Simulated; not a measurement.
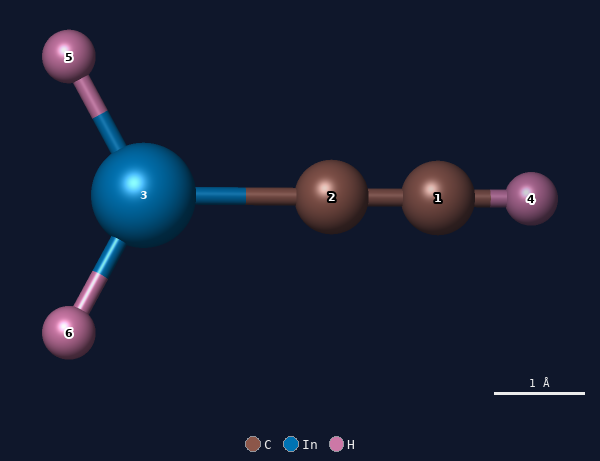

**Figure 1.** The starting structure (ball-and-stick view, seen on its broad side; atoms are numbered from 1 in the order of the input). Sticks mark near contacts. Bond lengths as drawn: C–C 1.20 Å, C–H 1.05 Å, C–In 2.12 Å and H–In 1.77 Å.

## Run report: C$_{2}$H$_{3}$In (charge +1), geometry relaxation

The run: geometry relaxation of C$_{2}$H$_{3}$In, charge +1, multiplicity 2. Method and program: HF/3-21G, UHF.

The geometry was optimised with HF/3-21G. Figures and captions count atoms from 1; the log counts them from 0 in places.

## The input
```yaml
basis:
  gaussian:
    orbitals: 3-21G.json
crystal:
  periodic: [false, false, false]
  atoms:
    - symbol: C
      position_ang: [-0.189390, -1.956819, 0.015441]
    - symbol: C
      position_ang: [-0.073787, -0.762249, 0.006021]
    - symbol: In
      position_ang: [0.130465, 1.348112, -0.010650]
    - symbol: H
      position_ang: [-0.290675, -3.003843, 0.023665]
    - symbol: H
      position_ang: [0.685993, 2.129763, -1.493513]
    - symbol: H
      position_ang: [-0.262605, 2.244935, 1.458935]
total_charge: 1
magnetization:
  spin_polarized: true
  initial_magnetization: 1
hamiltonian:
  xc: hf
relax: {}
```

Machine: 1 thread of Arm Neoverse V1, 112 GiB of memory available, shared host.

Command:
```bash
dft run in.yaml --threads 1 --pin off --max-ram 3480MiB --events-out events.jsonl --progress --plain --runs-dir runs
```

## The program's output
```
The last accepted step is kept in runs//last_step.txt (removed where the run ends without a failure and the disk answers)
Functional definition: HF
  name "HF"
  exchange = exact_x
  correlation = 0
781 factors; integrals over basis functions are off by at most 8.1e-4 eV
mean field evaluation 1: about -157595.1077 eV, gradient 2.7e1 eV
mean field evaluation 2: about -157595.3367 eV, gradient 2.6e1 eV
mean field evaluation 4: about -157600.2023 eV, gradient 2.4e0 eV
mean field evaluation 8: about -157600.4705 eV, gradient 1.2e0 eV
mean field evaluation 16: about -157600.9433 eV, gradient 3.6e-3 eV
mean field evaluation 32: about -157600.7452 eV, gradient 1.6e0 eV
mean field evaluation 64: about -157587.1320 eV, gradient 2.2e1 eV
mean field evaluation 96: about -157600.7872 eV, gradient 1.0e-1 eV
mean field evaluation 128: about -157600.8877 eV, gradient 1.6e0 eV
mean field evaluation 160: about -157589.3999 eV, gradient 2.4e1 eV
mean field -157600.94333723 eV, -5791.7278418869 hartree, gradient 8.0e-7 eV, S^2 0.757090; 5 other end points of the search recorded, 0 dependent functions left out
the calculation of the forces begins
reference -157600.94333723 eV, -5791.7278418869 hartree; 32, 31 occupied and 25, 26 virtual orbitals, 781 factors
relax step   1: F+E_penalty+E_count = -157600.94333723 eV  Δ(F+E_penalty+E_count) = +0.000e0 eV  max|allowed force component| = 4.935e0 eV/Å  Δτ_max = 0.0000 Å  (401 SCF iters, accepted)
these checks for a lower state are left out or cut short: starts, cluster_reference, orbital_swaps, neighbouring_geometries, increment
781 factors; integrals over basis functions are off by at most 8.3e-4 eV
mean field evaluation 192: about -157601.3811 eV, gradient 3.8e-5 eV
mean field -157601.38106378 eV, -5791.7439280410 hartree, gradient 4.6e-6 eV, S^2 0.769183; 0 other end points of the search recorded, 0 dependent functions left out
the calculation of the forces begins
reference -157601.38106378 eV, -5791.7439280410 hartree; 32, 31 occupied and 25, 26 virtual orbitals, 781 factors
relax step   2: F+E_penalty+E_count = -157601.38106378 eV  Δ(F+E_penalty+E_count) = -4.377e-1 eV  max|allowed force component| = 5.660e-1 eV/Å  Δτ_max = 0.1907 Å  (74 SCF iters, accepted)
these checks for a lower state are left out or cut short: starts, cluster_reference, orbital_swaps, neighbouring_geometries, increment
781 factors; integrals over basis functions are off by at most 8.4e-4 eV
mean field -157601.39753317 eV, -5791.7445332801 hartree, gradient 4.3e-6 eV, S^2 0.769660; 0 other end points of the search recorded, 0 dependent functions left out
the calculation of the forces begins
reference -157601.39753317 eV, -5791.7445332801 hartree; 32, 31 occupied and 25, 26 virtual orbitals, 781 factors
relax step   3: F+E_penalty+E_count = -157601.39753317 eV  Δ(F+E_penalty+E_count) = -1.647e-2 eV  max|allowed force component| = 7.512e-2 eV/Å  Δτ_max = 0.0507 Å  (71 SCF iters, accepted)
these checks for a lower state are left out or cut short: starts, cluster_reference, orbital_swaps, neighbouring_geometries, increment
781 factors; integrals over basis functions are off by at most 8.4e-4 eV
mean field -157601.39769638 eV, -5791.7445392779 hartree, gradient 5.8e-6 eV, S^2 0.770224; 0 other end points of the search recorded, 0 dependent functions left out
the calculation of the forces begins
reference -157601.39769638 eV, -5791.7445392779 hartree; 32, 31 occupied and 25, 26 virtual orbitals, 781 factors
relax step   4: F+E_penalty+E_count = -157601.39769638 eV  Δ(F+E_penalty+E_count) = -1.632e-4 eV  max|allowed force component| = 1.625e-2 eV/Å  Δτ_max = 0.0092 Å  (72 SCF iters, accepted)
these checks for a lower state are left out or cut short: starts, cluster_reference, orbital_swaps, neighbouring_geometries, increment
781 factors; integrals over basis functions are off by at most 8.4e-4 eV
mean field evaluation 224: about -157601.2599 eV, gradient 1.8e-3 eV
mean field -157601.39771484 eV, -5791.7445399562 hartree, gradient 5.7e-6 eV, S^2 0.770284; 0 other end points of the search recorded, 0 dependent functions left out
the calculation of the forces begins
reference -157601.39771484 eV, -5791.7445399562 hartree; 32, 31 occupied and 25, 26 virtual orbitals, 781 factors
relax step   5: F+E_penalty+E_count = -157601.39771484 eV  Δ(F+E_penalty+E_count) = -1.846e-5 eV  max|allowed force component| = 1.832e-3 eV/Å  Δτ_max = 0.0024 Å  (73 SCF iters, accepted)
781 factors; integrals over basis functions are off by at most 8.4e-4 eV
mean field evaluation 256: about -157601.3804 eV, gradient 3.9e-1 eV
mean field evaluation 288: about -157601.2859 eV, gradient 4.8e-1 eV
mean field evaluation 320: about -157601.3659 eV, gradient 3.3e-1 eV
mean field evaluation 352: about -157601.2958 eV, gradient 6.5e-2 eV
mean field evaluation 384: about -157601.2955 eV, gradient 5.7e-2 eV
mean field evaluation 416: about -157600.4716 eV, gradient 5.5e0 eV
```

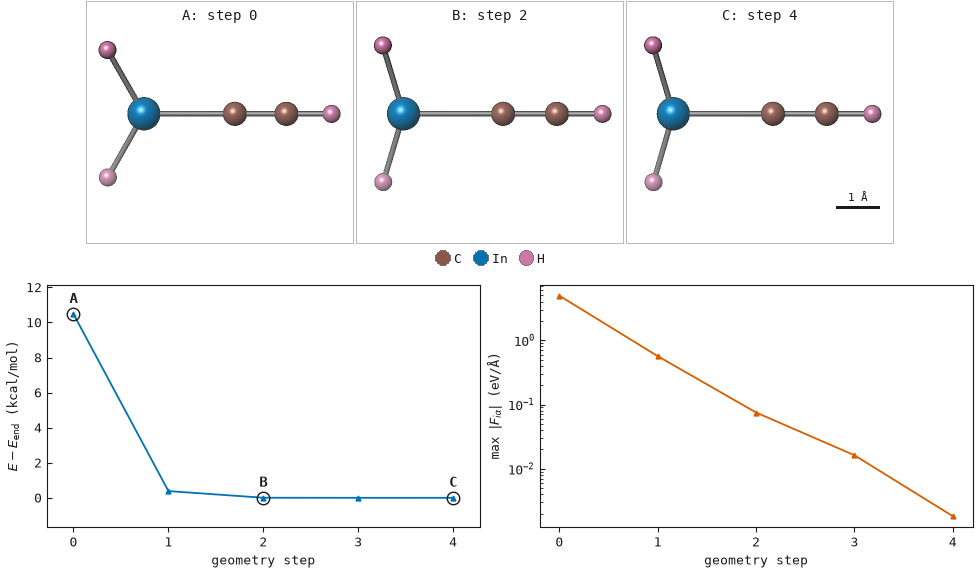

**Figure 2.** Frames of the relaxation (ball-and-stick view, seen at a tilt) above the curves, on which the letters mark them (the first geometry is step 0 here and step 1 in the log).

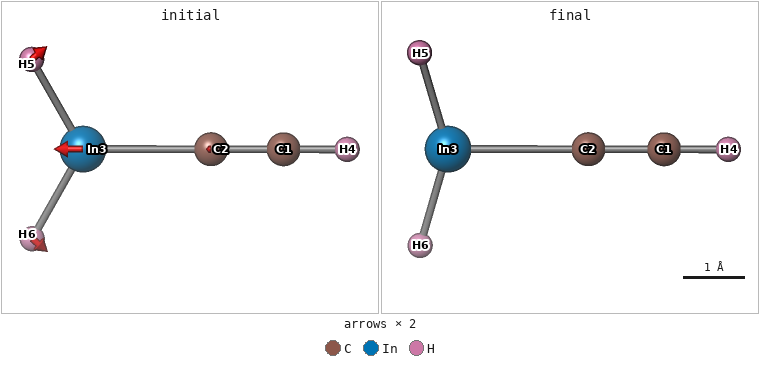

**Figure 3.** Before (left) and after (right) the relaxation, at one scale (ball-and-stick view, seen at a tilt). The red arrows give the displacements, magnified 2 times. After 4 geometry steps the energy has fallen by 10.5 kcal/mol. Largest force component: 4.9 eV/Å at the start, 0.0018 eV/Å at the end. The largest move after the best rigid fit is that of In3, 0.25 Å. By element the largest moves are In 0.25 Å, H 0.17 Å, C 0.04 Å. Among the contacts that change: C2–In3 2.120 → 2.322 Å, C1–C2 1.200 → 1.253 Å, In3–H5 1.766 → 1.731 Å, C1–H4 1.052 → 1.061 Å. Among the angles that change: H5–In3–H6 123.0° → 148.7°, C2–In3–H5 118.5° → 105.6°. (Atoms are counted from 1 in the order of the input.)

```
mean field -157601.39771484 eV, -5791.7445399562 hartree, gradient 5.7e-6 eV, S^2 0.770284; 4 other end points of the search recorded, 0 dependent functions left out
the calculation of the forces begins
reference -157601.39771484 eV, -5791.7445399562 hartree; 32, 31 occupied and 25, 26 virtual orbitals, 781 factors
Total energy: -157601.39771484 eV, -5791.7445399562 hartree
Atom 0 at    -0.190266    -1.965968     0.015510 Å, force    -0.000104    -0.001629    -0.000032 eV/Å
Atom 1 at    -0.069527    -0.718390     0.005664 Å, force     0.000153     0.001832     0.000007 eV/Å
Atom 2 at     0.154109     1.592392    -0.012587 Å, force    -0.000032    -0.000340    -0.000000 eV/Å
Atom 3 at    -0.292485    -3.022342     0.023831 Å, force     0.000004     0.000341     0.000023 eV/Å
Atom 4 at     0.708728     1.995245    -1.602486 Å, force    -0.000107    -0.000087     0.000305 eV/Å
Atom 5 at    -0.310559     2.118964     1.569967 Å, force     0.000087    -0.000117    -0.000302 eV/Å
Dipole moment:    -0.119816    -1.238071     0.009775 e Å
```

## Trajectory as extended XYZ (Å, eV, eV/Å), 5 frames, from step=1 to step=5
```
6
Properties=species:S:1:pos:R:3:forces:R:3 step=1 energy=-157600.94334
C    -0.1894   -1.9568    0.0154   -0.4774  -4.9350   0.0388
C    -0.0738   -0.7622    0.0060    0.3432   3.5476  -0.0279
In    0.1305    1.3481   -0.0106    0.2667   2.7562  -0.0218
H    -0.2907   -3.0038    0.0237   -0.0375  -0.3870   0.0031
H     0.6860    2.1298   -1.4935   -0.0761  -0.4874   0.0928
H    -0.2626    2.2449    1.4589   -0.0189  -0.4944  -0.0851
6
Properties=species:S:1:pos:R:3:forces:R:3 step=2 energy=-157601.38106
C    -0.1900   -1.9631    0.0155    0.0002   0.0006  -0.0001
C    -0.0695   -0.7177    0.0057   -0.0248  -0.2560   0.0021
In    0.1488    1.5380   -0.0122    0.0548   0.5660  -0.0045
H    -0.2920   -3.0170    0.0238   -0.0112  -0.1149   0.0009
H     0.7064    2.0185   -1.5887   -0.0288  -0.0955   0.0611
H    -0.3039    2.1412    1.5558    0.0099  -0.1002  -0.0595
6
Properties=species:S:1:pos:R:3:forces:R:3 step=3 energy=-157601.39753
C    -0.1905   -1.9682    0.0155   -0.0069  -0.0726   0.0005
C    -0.0698   -0.7214    0.0057    0.0072   0.0751  -0.0006
In    0.1537    1.5884   -0.0126    0.0012   0.0129  -0.0001
H    -0.2927   -3.0246    0.0238    0.0002   0.0023   0.0000
H     0.7081    2.0011   -1.5990    0.0046  -0.0095  -0.0170
H    -0.3089    2.1246    1.5664   -0.0063  -0.0082   0.0171
6
Properties=species:S:1:pos:R:3:forces:R:3 step=4 energy=-157601.39770
C    -0.1901   -1.9646    0.0155   -0.0015  -0.0162   0.0001
C    -0.0694   -0.7172    0.0057    0.0004   0.0048   0.0000
In    0.1541    1.5927   -0.0126    0.0004   0.0045   0.0000
H    -0.2924   -3.0210    0.0238    0.0002   0.0027   0.0000
H     0.7089    1.9931   -1.6035   -0.0021   0.0024   0.0070
H    -0.3111    2.1169    1.5710    0.0025   0.0019  -0.0070
6
Properties=species:S:1:pos:R:3:forces:R:3 step=5 energy=-157601.39771
C    -0.1903   -1.9660    0.0155   -0.0001  -0.0016   0.0000
C    -0.0695   -0.7184    0.0057    0.0002   0.0018   0.0000
In    0.1541    1.5924   -0.0126    0.0000  -0.0003   0.0000
H    -0.2925   -3.0223    0.0238    0.0000   0.0003   0.0000
H     0.7087    1.9952   -1.6025   -0.0001  -0.0001   0.0003
H    -0.3106    2.1190    1.5700    0.0001  -0.0001  -0.0003
```

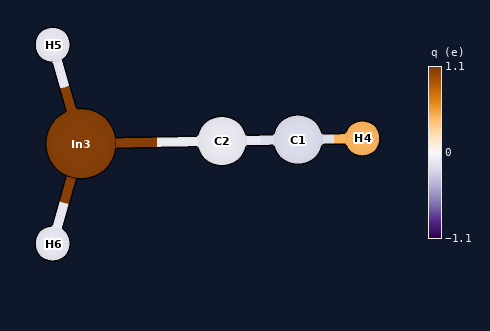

**Figure 4.** Mulliken charges, as the colour of each atom (ball-and-stick view, seen at a tilt; atoms are numbered from 1 in the order of the input; Mulliken charges depend strongly on the basis). By element: C −0.19 to −0.09, In +1.06 and H −0.12 to +0.45 e.

## Summary

| quantity | value |
| --- | --- |
| outcome | converged |
| total energy | −5791.744540 hartree |
| basis functions | 57 |
| largest force | 0.002 eV/Å |
| ⟨S²⟩ | 0.770 |
| SCF solution under orbital rotations | stable |
| wall time | 27 s |
| peak memory | 0.18 GiB |
